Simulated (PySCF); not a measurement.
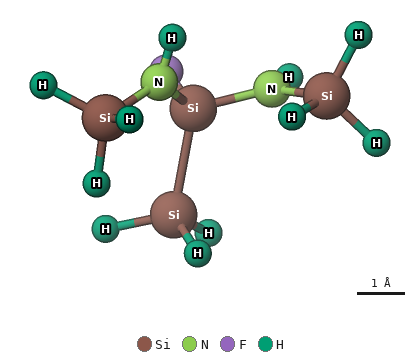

*The input geometry (ball-and-stick view, seen at a tilt).*

Bond lengths as drawn: F–Si 1.63 Å, H–N 1.02 Å, H–Si 1.49 to 1.50 Å, N–Si 1.72 to 1.74 Å and Si–Si 2.34 Å.

## NMR shielding calculation of Si₄N₂H₁₁F

System: Si₄N₂H₁₁F, SMILES F[Si]([SiH3])(N[SiH3])N[SiH3].
Method: GIAO PBE0/pcSseg-1 NMR shielding, non-relativistic, gas phase (PySCF 2.14.0).

The geometry comes from this level: PBE0-D3(BJ)/def2-SVP. Figures and captions count atoms from 1; the log counts them from 0 in places.

### What the program printed
```
coarse grid: 16528 points
cycle   1  E = -1373.1697224705  dE =  1.895e-01  |g| = 7.418e-01  |ddm| = 3.826e+00
cycle   2  E = -1373.0646544685  dE =  1.051e-01  |g| = 1.073e+00  |ddm| = 1.348e+00
cycle   3  E = -1373.2697816870  dE = -2.051e-01  |g| = 5.172e-02  |ddm| = 8.749e-01
cycle   4  E = -1373.2702956723  dE = -5.140e-04  |g| = 1.681e-02  |ddm| = 7.462e-02
cycle   5  E = -1373.2703322124  dE = -3.654e-05  |g| = 9.010e-03  |ddm| = 1.988e-02
cycle   6  E = -1373.2703478603  dE = -1.565e-05  |g| = 1.492e-03  |ddm| = 7.886e-03
cycle   7  E = -1373.2703483342  dE = -4.739e-07  |g| = 2.636e-04  |ddm| = 1.819e-03
final grid: 140384 points
cycle   8  E = -1373.3077240060  dE = -1.888e-05  |g| = 6.428e-03  |ddm| = 1.632e-02
cycle   9  E = -1373.3077135396  dE =  1.047e-05  |g| = 9.484e-03  |ddm| = 1.247e-02
cycle  10  E = -1373.3077323458  dE = -1.881e-05  |g| = 5.270e-04  |ddm| = 7.596e-03
cycle  11  E = -1373.3077323781  dE = -3.230e-08  |g| = 2.585e-04  |ddm| = 5.611e-04
cycle  12  E = -1373.3077323876  dE = -9.500e-09  |g| = 4.599e-05  |ddm| = 1.839e-04
cycle  13  E = -1373.3077323880  dE = -3.547e-10  |g| = 1.051e-05  |ddm| = 5.423e-05
```

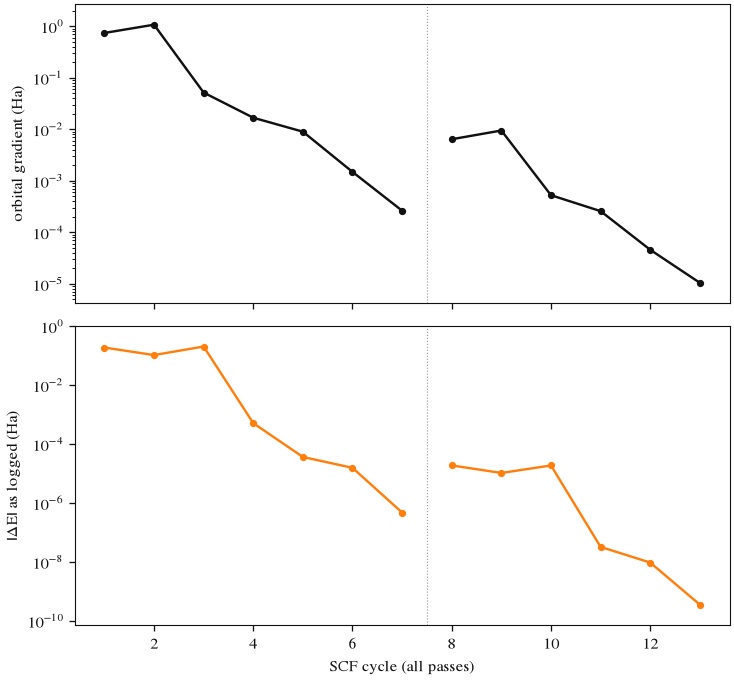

*Convergence of the self-consistent field: orbital gradient and size of the energy change against the SCF cycle. The dotted line marks the change from a coarse to the final integration grid.*

The first 7 cycles use a coarse grid, the final grid takes over at cycle 8, and the field converges after 13 cycles in all.

```
converged SCF energy = -1373.3077323880

GIAO shielding tensors (ppm)
atom      isotropic    diamagn.    paramagn.     s11        s22        s33       span
  0 Si     359.853     880.420    -520.568    346.544    356.264    376.750     30.205
  1 Si     465.556     882.156    -416.599    461.582    467.488    467.599      6.017
  2 N      233.809     327.493     -93.683    212.305    216.691    272.432     60.127
  3 Si     409.407     879.502    -470.095    364.519    394.888    468.815    104.297
  4 N      222.971     329.460    -106.489    175.919    218.333    274.661     98.742
  5 Si     406.800     879.358    -472.558    360.899    395.006    464.494    103.595
  6 F      296.762     470.914    -174.152    248.843    289.199    352.244    103.401
  7 H       27.725      29.942      -2.217     24.314     25.794     33.067      8.753
  8 H       27.945      29.693      -1.749     24.656     25.875     33.303      8.647
  9 H       27.902      31.173      -3.271     25.110     26.310     32.286      7.175
 10 H       31.087      31.207      -0.119     22.517     28.676     42.069     19.552
 11 H       26.642      30.899      -4.258     23.036     27.164     29.725      6.689
 12 H       26.638      28.495      -1.857     22.784     24.780     32.349      9.566
 13 H       26.640      28.136      -1.496     22.863     24.474     32.584      9.721
 14 H       30.676      33.239      -2.563     22.916     28.252     40.860     17.944
 15 H       26.570      28.708      -2.138     22.714     24.957     32.041      9.327
 16 H       26.718      30.198      -3.480     22.595     27.946     29.614      7.019
 17 H       26.554      27.696      -1.142     22.691     24.415     32.555      9.864
```

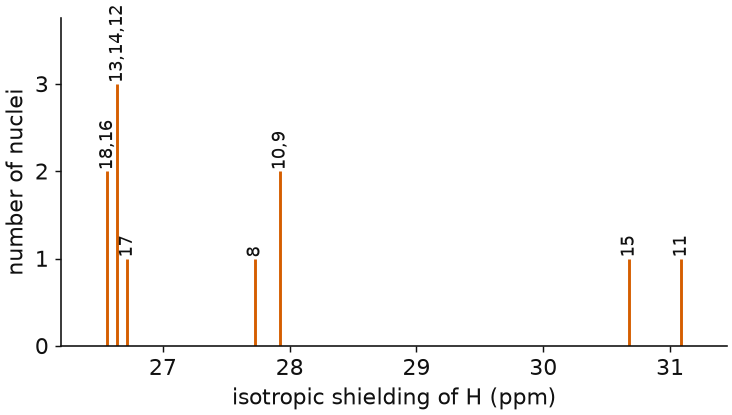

*Isotropic shieldings of the hydrogen nuclei in this fixed geometry, labelled by atom number; shielding grows to the right, so chemical shift grows to the left.*

The least shielded is H18 (26.6 ppm), the most shielded H11 (31.1 ppm).

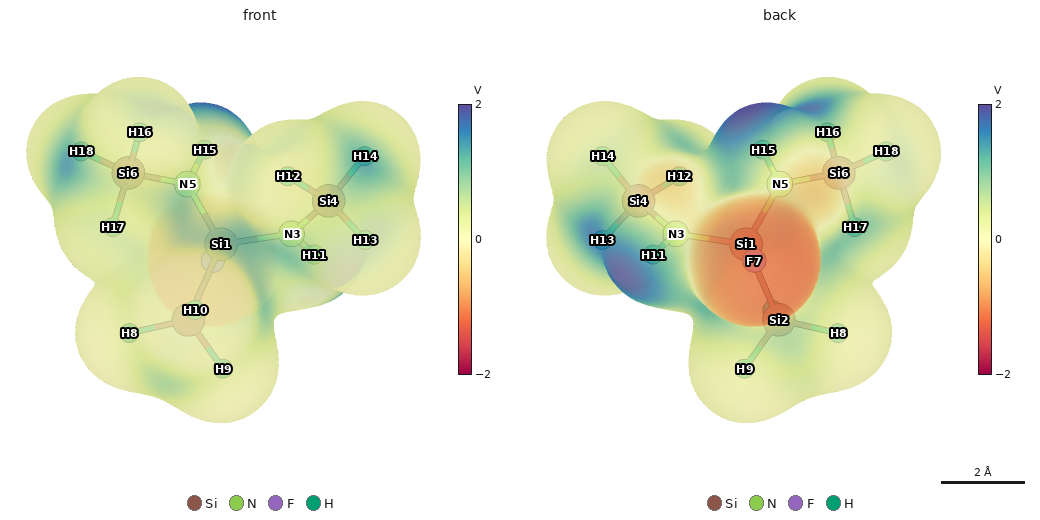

*The electrostatic potential painted on the density surface at 0.002 e/bohr³, seen at a tilt and from behind; red is negative and blue positive.*

A positive charge is drawn to the negative regions and a negative charge to the positive ones. Its dipole moment is 1.44 D.

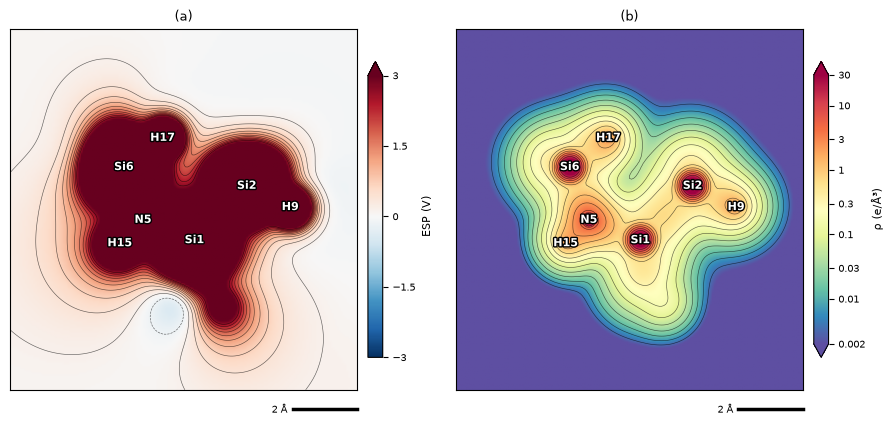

*(a) electrostatic potential; (b) total electron density on the plane of atoms N5, Si6 and H17.*

Si–N (1.72 Å): ρ is about 1.1 e/Å³ halfway. Si–Si (2.34 Å): ρ is about 0.68 e/Å³ halfway. Si–H (1.50 Å): ρ is about 0.76 e/Å³ halfway.

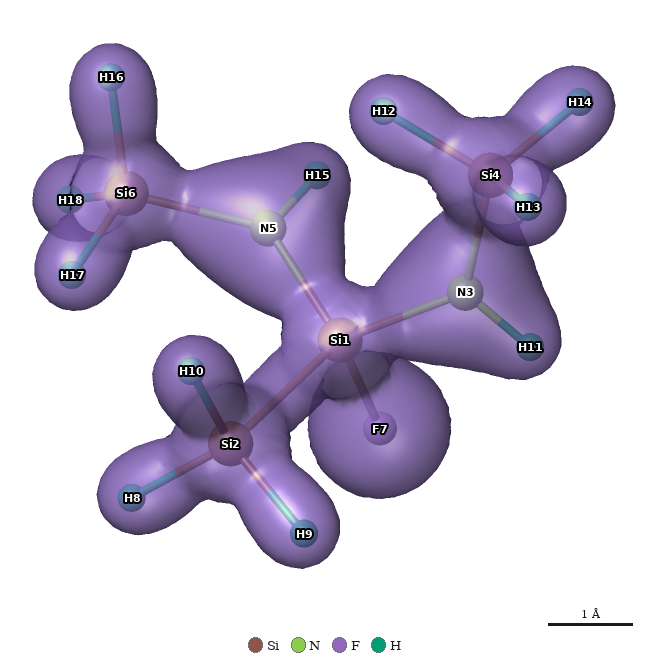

*Isosurface of the electron density at 0.5 e/Å³ (purple), seen at a tilt.*

At this value the surface is in one piece. On the grid the lowest density along these lines, outside the cores, is 0.85 e/Å³ (Si–F, 1.63 Å), 0.92 e/Å³ (Si–N, 1.72 Å), 0.66 e/Å³ (Si–Si, 2.34 Å) and 2.2 e/Å³ (N–H, 1.02 Å).

This output came from the following input.

### The input
```
{"job": {"kind": "nmr", "xc": "PBE0", "basis": "pcSseg-1"}, "charge": 0, "multiplicity": 1}
Si    -0.427865    -0.803927     0.303072
Si    -2.009787     0.734984     1.077650
N      0.985116    -0.926716     1.292867
Si     2.397249     0.094541     1.328161
N      0.049602    -0.486722    -1.319156
Si    -0.609145     0.612370    -2.503247
F     -1.125645    -2.274065     0.457405
H     -3.299741     0.679096     0.324814
H     -2.280759     0.407981     2.512868
H     -1.463528     2.126152     1.008715
H      0.910125    -1.617477     2.036838
H      2.265988     1.073707     0.211211
H      2.521996     0.837008     2.620749
H      3.652576    -0.698191     1.144625
H      0.834154    -1.056914    -1.634323
H      0.450213     1.524681    -3.032210
H     -1.659983     1.420192    -1.818155
H     -1.221827    -0.101098    -3.665408
```

The first line tells a small driver script what to run in PySCF; the rest is the geometry in Å.

Run as:
```bash
OMP_NUM_THREADS=1 python <driver script> task.json out
```

### Summary

| quantity | value |
| --- | --- |
| outcome | converged |
| total energy | −1373.307732 hartree |
| HOMO | −7.57 eV |
| LUMO | 0.02 eV |
| dipole moment | 1.44 D |
| isotropic shielding, Si | 359.9 to 465.6 ppm |
| isotropic shielding, N | 223.0 to 233.8 ppm |
| isotropic shielding, F | 296.8 ppm |
| isotropic shielding, H | 26.6 to 31.1 ppm |
| hardware | 1 CPU thread, shared host |
| wall time | 39 s |
| peak memory | 1.1 GiB |

Hardware used: one thread of Arm Neoverse V2. The machine was shared with other jobs.
